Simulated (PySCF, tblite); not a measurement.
**C5H11GeN: geometry, infrared bands and NMR shifts**

What infrared bands and NMR shifts should C5H11GeN (`C=C/C=C\C[NH][GeH3]`) show?

Computed with tblite 0.8.0 and PySCF 2.14.0, with density-fitted response routines of our own, on a single molecule in the gas phase. Atoms count from 0, in the outputs and in this text.

### Step 1. The starting structure

18 atoms, charge 0, multiplicity 1; geometry from: force field or distance geometry start.

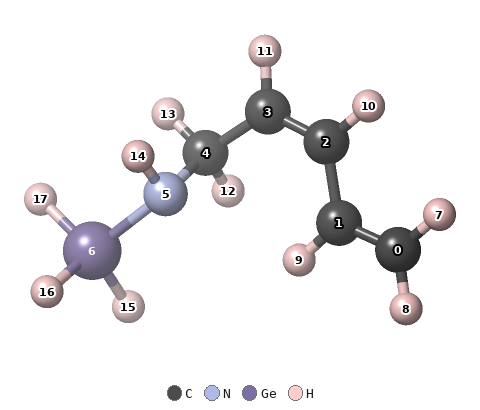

As it starts; carbon dark grey, nitrogen light blue, germanium purple, hydrogen pink, atoms numbered.

### Step 2. Geometry optimisation with GFN2-xTB

The job: settings as JSON, then the geometry in Å.

```
{"job": {"kind": "relax", "xc": "GFN2-xTB", "basis": "xTB"}, "charge": 0, "multiplicity": 1}
C     -3.019500     0.626000    -0.895500
C     -1.819500     0.195000    -0.582000
C     -1.627800    -0.900600     0.414600
C     -0.443500    -1.367900     0.777200
C      0.871400    -0.872600     0.268600
N      1.099200     0.499000     0.714500
Ge     2.694100     1.133700    -0.045900
H     -3.910800     0.207700    -0.441400
H     -3.135700     1.422900    -1.616900
H     -0.963600     0.648600    -1.046200
H     -2.523100    -1.343200     0.854300
H     -0.423300    -2.191200     1.503600
H      0.859400    -0.918500    -0.840100
H      1.688600    -1.537400     0.628600
H      1.253400     0.487000     1.754000
H      2.550100     1.160100    -1.573400
H      2.978500     2.566600     0.479200
H      3.863700     0.191000     0.355400
```

Started as:

```sh
$ OMP_NUM_THREADS=1 python probes_run.py task.json out
```

One launch serves the whole session: the jobs run in the order shown.

What it wrote:

```text
step      E/eV     max force
  0    -573.68441    1.782
  1    -573.77825    0.849
  2    -573.82636    0.806
  3    -573.87372    0.391
  4    -573.88898    0.266
  5    -573.89949    0.269
  6    -573.90853    0.348
  7    -573.91791    0.352
  8    -573.92648    0.259
  9    -573.93280    0.164
 10    -573.93842    0.157
 11    -573.94334    0.207
 12    -573.94731    0.155
 13    -573.95042    0.115
 14    -573.95292    0.122
 15    -573.95497    0.133
 16    -573.95659    0.109
 17    -573.95778    0.094
 18    -573.95874    0.076
 19    -573.95965    0.079
 20    -573.96050    0.069
 21    -573.96134    0.069
 22    -573.96226    0.077
 23    -573.96330    0.103
 24    -573.96440    0.102
 25    -573.96545    0.081
 26    -573.96648    0.093
 27    -573.96757    0.090
 28    -573.96875    0.109
 29    -573.96982    0.076
 30    -573.97066    0.067
 31    -573.97137    0.064
 32    -573.97201    0.070
 33    -573.97252    0.053
 34    -573.97282    0.038
 35    -573.97299    0.032
 36    -573.97315    0.040
 37    -573.97333    0.039
 38    -573.97353    0.031
 39    -573.97375    0.033
 40    -573.97400    0.050
 41    -573.97430    0.066
 42    -573.97465    0.064
 43    -573.97500    0.045
 44    -573.97533    0.044
 45    -573.97571    0.051
 46    -573.97620    0.064
 47    -573.97683    0.065
 48    -573.97754    0.069
 49    -573.97824    0.077
 50    -573.97891    0.064
 51    -573.97952    0.053
 52    -573.97997    0.046
 53    -573.98029    0.039
 54    -573.98058    0.048
 55    -573.98098    0.063
 56    -573.98157    0.080
 57    -573.98225    0.076
 58    -573.98283    0.056
 59    -573.98330    0.060
 60    -573.98383    0.067
 61    -573.98455    0.089
 62    -573.98538    0.082
 63    -573.98612    0.057
 64    -573.98671    0.065
 65    -573.98723    0.056
 66    -573.98771    0.073
 67    -573.98813    0.055
 68    -573.98853    0.048
 69    -573.98888    0.042
 70    -573.98932    0.071
 71    -573.98965    0.074
 72    -573.99003    0.051
 73    -573.99031    0.041
 74    -573.99061    0.040
 75    -573.99097    0.063
 76    -573.99137    0.061
 77    -573.99169    0.038
 78    -573.99188    0.026
 79    -573.99202    0.035
 80    -573.99218    0.036
 81    -573.99238    0.030
 82    -573.99255    0.028
 83    -573.99269    0.033
 84    -573.99281    0.034
 85    -573.99291    0.032
 86    -573.99302    0.036
 87    -573.99314    0.044
 88    -573.99330    0.047
 89    -573.99344    0.038
 90    -573.99354    0.020
 91    -573.99361    0.017
 92    -573.99367    0.018
 93    -573.99373    0.022
 94    -573.99381    0.024
 95    -573.99390    0.026
 96    -573.99399    0.028
 97    -573.99407    0.023
 98    -573.99414    0.017
 99    -573.99421    0.021
100    -573.99431    0.035
101    -573.99444    0.045
102    -573.99458    0.037
103    -573.99468    0.022
104    -573.99475    0.020
105    -573.99483    0.024
106    -573.99492    0.030
107    -573.99499    0.021
108    -573.99503    0.014
109    -573.99507    0.015
110    -573.99512    0.024
111    -573.99518    0.029
112    -573.99524    0.020
113    -573.99528    0.011
114    -573.99531    0.015
115    -573.99535    0.022
116    -573.99539    0.023
117    -573.99544    0.017
118    -573.99546    0.009
```

Step by step: (not every step is listed)

```tsv
step	energy from step 0 (eV)	largest force (eV/Å)
0	0.0000	1.7822
1	-0.0938	0.8486
2	-0.1420	0.8063
3	-0.1893	0.3912
4	-0.2046	0.2656
5	-0.2151	0.2695
6	-0.2241	0.3476
7	-0.2335	0.3518
8	-0.2421	0.2587
18	-0.2743	0.0760
28	-0.2843	0.1091
38	-0.2891	0.0307
48	-0.2931	0.0692
58	-0.2984	0.0562
68	-0.3041	0.0484
78	-0.3075	0.0260
88	-0.3089	0.0472
98	-0.3097	0.0172
108	-0.3106	0.0142
113	-0.3109	0.0108
114	-0.3109	0.0153
115	-0.3109	0.0219
116	-0.3110	0.0232
117	-0.3110	0.0175
118	-0.3111	0.0093
```

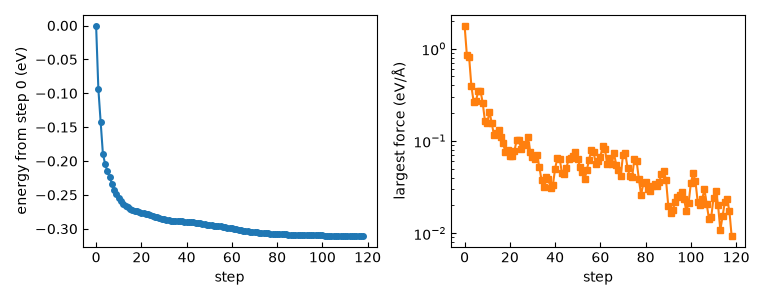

Energy and largest force along the relaxation.

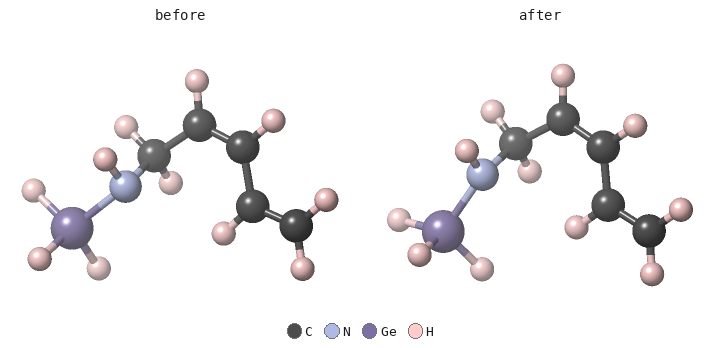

The geometry before (left) and after (right).

Distances of close pairs at the start and the end, largest changes first:

```tsv
bond	before (Å)	after (Å)	change (Å)
N5–Ge6	1.877	1.802	-0.076
Ge6–H16	1.552	1.491	-0.062
C1–C2	1.493	1.445	-0.048
Ge6–H17	1.555	1.512	-0.043
N5–H14	1.051	1.010	-0.041
Ge6–H15	1.534	1.496	-0.038
C3–H11	1.098	1.082	-0.016
C0–C1	1.313	1.329	+0.016
```

The end geometry stands in the next job.

### Step 3. Vibrational analysis with GFN2-xTB

The job: settings as JSON, then the geometry in Å.

```
{"job": {"kind": "ir", "xc": "GFN2-xTB", "basis": "xTB"}, "charge": 0, "multiplicity": 1}
C     -2.771154     0.770351    -0.959637
C     -1.636693     0.200037    -0.567175
C     -1.587222    -0.856465     0.417417
C     -0.477895    -1.459919     0.847630
C      0.913446    -1.121438     0.391084
N      1.285851     0.224643     0.808776
Ge     2.453791     1.232165    -0.122732
H     -3.724090     0.466961    -0.556376
H     -2.791867     1.559226    -1.691388
H     -0.692833     0.530364    -0.978381
H     -2.544777    -1.162924     0.821140
H     -0.554108    -2.232987     1.600341
H      0.963943    -1.143444    -0.703231
H      1.615143    -1.878058     0.769053
H      1.302130     0.302275     1.815896
H      1.904236     1.315399    -1.511897
H      2.468881     2.561239     0.552487
H      3.864459     0.698893    -0.224642
```

What it wrote:

```text
mode    cm-1     km/mol
  1      40.0      0.05
  2      60.8      0.68
  3     108.5      0.40
  4     124.2      0.23
  5     167.2      0.04
  6     218.2      1.28
  7     230.5      2.99
  8     359.6      1.57
  9     410.7     15.48
 10     495.4    127.58
 11     535.2     76.27
 12     559.5     96.18
 13     609.4      3.90
 14     633.3     46.77
 15     713.6     80.19
 16     772.0    233.99
 17     808.7    105.41
 18     817.7    146.38
 19     864.6    128.84
 20     885.0      9.15
 21     919.8      2.15
 22     923.3      1.43
 23     969.6      6.87
 24    1006.5      8.76
 25    1013.1     22.30
 26    1085.8     62.63
 27    1140.6      1.13
 28    1178.6     13.80
 29    1256.1      1.49
 30    1273.1      1.11
 31    1308.0      3.36
 32    1339.9     35.12
 33    1356.1      1.99
 34    1418.2      0.46
 35    1480.1      0.08
 36    1663.5      0.65
 37    1671.0      1.44
 38    1895.8    363.47
 39    2013.0    330.34
 40    2084.6    463.09
 41    2862.7     77.74
 42    2919.9     35.78
 43    3039.6     16.19
 44    3060.8     39.93
 45    3070.2     57.66
 46    3095.7     33.99
 47    3129.9     45.91
 48    3411.2      5.56
```

The strongest bands and the atoms that carry them (share of the mass-weighted mode):

```tsv
cm⁻¹	km/mol	atoms
495	127.6	H14 52 %, N5 22 %
772	234.0	H15 46 %, H16 40 %
809	105.4	H11 25 %, H16 17 %
818	146.4	H16 37 %, H17 21 %, H11 11 %
865	128.8	H15 45 %, H17 45 %
1896	363.5	H17 94 %
2013	330.3	H15 75 %, H16 20 %
2085	463.1	H16 76 %, H15 22 %
```

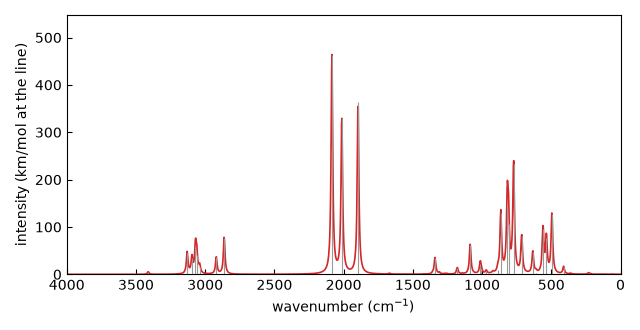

The infrared spectrum from these modes, unscaled. Lines are broadened to a width of 14 cm⁻¹ (Lorentzian).

### Step 4. Shielding tensors: PBE0/pcSseg-1

Same as in step 3 but for these lines:

```diff
@@ -1,2 +1,2 @@
-{"job": {"kind": "ir", "xc": "GFN2-xTB", "basis": "xTB"}, "charge": 0, "multiplicity": 1}
+{"job": {"kind": "nmr", "xc": "PBE0", "basis": "pcSseg-1"}, "charge": 0, "multiplicity": 1}
 C     -2.771154     0.770351    -0.959637
```

With the program's defaults for keys left out, this is: GIAO PBE0/pcSseg-1 NMR shielding, non-relativistic, gas phase.

What it wrote:

```text
coarse grid: 65632 points
cycle   1  E = -2327.9448269639  dE =  9.205e-02  |g| = 9.313e-01  |ddm| = 3.914e+00
cycle   2  E = -2327.9013084321  dE =  4.352e-02  |g| = 9.967e-01  |ddm| = 1.120e+00
cycle   3  E = -2328.0229645737  dE = -1.217e-01  |g| = 1.590e-01  |ddm| = 7.524e-01
cycle   4  E = -2328.0276150047  dE = -4.650e-03  |g| = 6.186e-02  |ddm| = 1.661e-01
cycle   5  E = -2328.0283352254  dE = -7.202e-04  |g| = 1.124e-02  |ddm| = 5.481e-02
cycle   6  E = -2328.0283611233  dE = -2.590e-05  |g| = 5.258e-03  |ddm| = 1.369e-02
cycle   7  E = -2328.0283681319  dE = -7.009e-06  |g| = 9.797e-04  |ddm| = 5.081e-03
final grid: 139168 points
cycle   8  E = -2328.0283614355  dE =  1.927e-07  |g| = 1.394e-03  |ddm| = 2.706e-03
cycle   9  E = -2328.0283604490  dE =  9.865e-07  |g| = 2.389e-03  |ddm| = 3.230e-03
cycle  10  E = -2328.0283618968  dE = -1.448e-06  |g| = 2.491e-04  |ddm| = 2.123e-03
cycle  11  E = -2328.0283619103  dE = -1.351e-08  |g| = 2.805e-05  |ddm| = 2.075e-04
cycle  12  E = -2328.0283619104  dE = -1.264e-10  |g| = 7.304e-06  |ddm| = 2.455e-05
converged SCF energy = -2328.0283619104

GIAO shielding tensors (ppm)
atom      isotropic    diamagn.    paramagn.     s11        s22        s33       span
  0 C       61.945     252.634    -190.689    -43.596     69.578    159.852    203.448
  1 C       44.517     255.678    -211.161    -74.941     41.229    167.263    242.204
  2 C       42.783     253.803    -211.020    -67.285     53.738    141.896    209.181
  3 C       46.708     255.383    -208.675    -64.989     53.112    152.001    216.990
  4 C      140.565     246.812    -106.247    117.790    135.461    168.443     50.652
  5 N      241.502     325.384     -83.883    202.744    232.736    289.024     86.280
  6 Ge    1471.384    2755.933   -1284.549   1338.139   1411.968   1664.044    325.905
  7 H       26.275      30.039      -3.764     23.352     25.558     29.914      6.562
  8 H       26.206      30.267      -4.061     23.583     25.059     29.976      6.393
  9 H       24.510      34.872     -10.361     20.461     22.198     30.872     10.412
 10 H       25.297      31.558      -6.260     23.649     23.820     28.423      4.774
 11 H       25.565      31.135      -5.570     23.168     25.456     28.071      4.903
 12 H       28.333      32.131      -3.798     24.673     28.231     32.095      7.422
 13 H       28.084      29.714      -1.630     22.440     26.909     34.904     12.464
 14 H       32.057      34.326      -2.269     22.549     31.305     42.317     19.768
 15 H       27.380      29.835      -2.455     20.227     24.067     37.846     17.619
 16 H       27.472      29.128      -1.655     20.749     22.719     38.949     18.200
 17 H       26.996      28.134      -1.137     19.962     21.932     39.095     19.132
```

Wall time 96 s (1 thread of AMD EPYC, shared host); peak memory 0.82 GiB.

The references, computed at this level on geometries of the same kind, shield at (ppm): 1H TMS 31.72, 13C TMS 186.9, 15N NH3 267.7, 73Ge GeMe4 1331. Their shielding less the atom's gives the shift. The references are single molecules in the gas phase, so shifts against H2O, NH3, PH3, H3PO4 or CFCl3 are not on the usual liquid scales and can be off by tens of ppm. Atoms listed in one row are averaged.

```tsv
atoms	environment	σ (ppm)	δ (ppm)
C2	alkene CH	42.8	144.1
C1	alkene CH	44.5	142.4
C3	alkene CH	46.7	140.2
C0	terminal =CH2 carbon	61.9	125.0
C4	allylic sp3 CH2 bonded to N	140.6	46.4
H9	hydrogen on an alkene CH	24.51	7.21
H10	hydrogen on an alkene CH	25.30	6.42
H11	hydrogen on an alkene CH	25.57	6.15
H8	hydrogen on a terminal =CH2 carbon	26.21	5.51
H7	hydrogen on a terminal =CH2 carbon	26.27	5.44
H15, H16, H17	hydrogen on a germanium bonded to N	27.28	4.43
H12, H13	hydrogen on an allylic sp3 CH2 bonded to N	28.21	3.51
H14	hydrogen on a nitrogen bonded to C, Ge	32.06	-0.34
N5	nitrogen bonded to C, Ge, H	241.5	26.2
Ge6	germanium bonded to N, 3 H	1471	-140
```

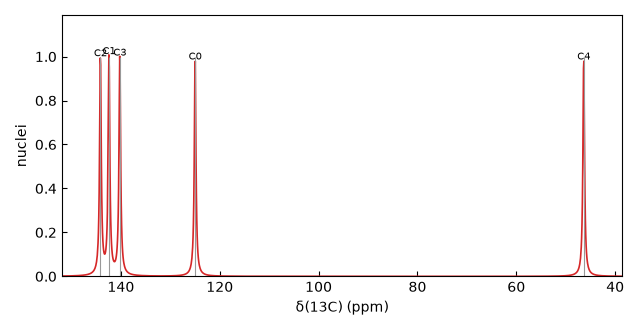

13C lines at the computed shifts, without couplings. Lines are broadened to a width of 0.39 ppm (Lorentzian).

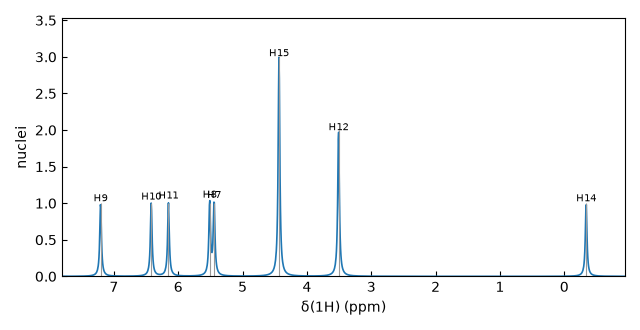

1H lines at the computed shifts, without couplings. Lines are broadened to a width of 0.03 ppm (Lorentzian).

Charges from the same density, by scheme (e):

```tsv
atoms	Mulliken	IAO	Hirshfeld	ESP fit
C0	-0.13	-0.31	-0.10	-0.47
C1	-0.18	-0.13	-0.04	-0.04
C2	-0.11	-0.14	-0.05	-0.10
C3	-0.16	-0.16	-0.05	-0.41
C4	0.01	-0.15	-0.03	0.26
N5	-0.73	-0.64	-0.24	-0.69
Ge6	0.44	0.62	0.34	0.33
```

Mulliken charges:

C0 -0.13; C1 -0.18; C2 -0.11; C3 -0.16; C4 0.01; N5 -0.73; Ge6 0.44; H7 0.11; H8 0.11; H9 0.13; H10 0.09; H11 0.09; H12 0.13; H13 0.12; H14 0.19; H15 -0.04; H16 -0.03; H17 -0.04

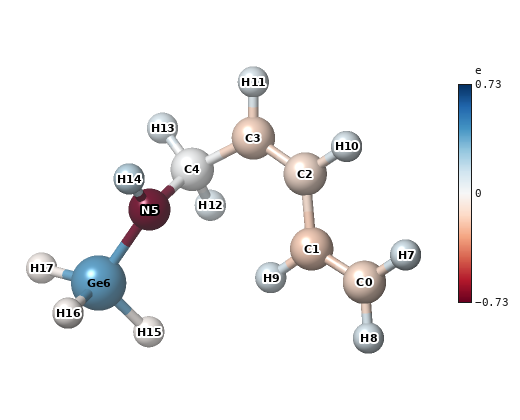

Mulliken charges, as colours on the atoms.

Mayer bond orders: C0–C1 1.91, C1–C2 1.11, C2–C3 1.86, C3–C4 1.06, C4–N5 0.94, N5–Ge6 0.91.

### Step 5. Summary of results

```
                                                              quantity                                                value
                             strongest single infrared mode (GFN2-xTB)                                2085 cm⁻¹, 463 km/mol
                                          zero-point energy (GFN2-xTB)                                        87.2 kcal/mol
                                13C shifts against TMS (PBE0/pcSseg-1)                 144.1, 142.4, 140.2, 125.0, 46.4 ppm
1H shifts against TMS (PBE0/pcSseg-1, means over atoms taken as alike)  7.21, 6.42, 6.15, 5.51, 5.44, 4.43, 3.51, -0.34 ppm
                                15N shifts against NH3 (PBE0/pcSseg-1)                                             26.2 ppm
                             73Ge shifts against GeMe4 (PBE0/pcSseg-1)                                             -140 ppm
```

What this shows: Relaxing lowered the energy by 0.311 eV in 118 steps; the close pair that moved most is N5–Ge6, from 1.877 to 1.802 Å. All 48 modes are real, so the xTB geometry is a minimum. The strongest single mode, at 2085 cm⁻¹, moves mainly H16. Unscaled tight-binding wavenumbers are off by several per cent, some by more. Its intensities can rank the bands wrongly. At PBE0/pcSseg-1: The largest span, 326 ppm, is at Ge6, where the paramagnetic term is -1285 ppm. Spin-orbit coupling is left out, which matters for shieldings and couplings at and beside the heavy atoms.
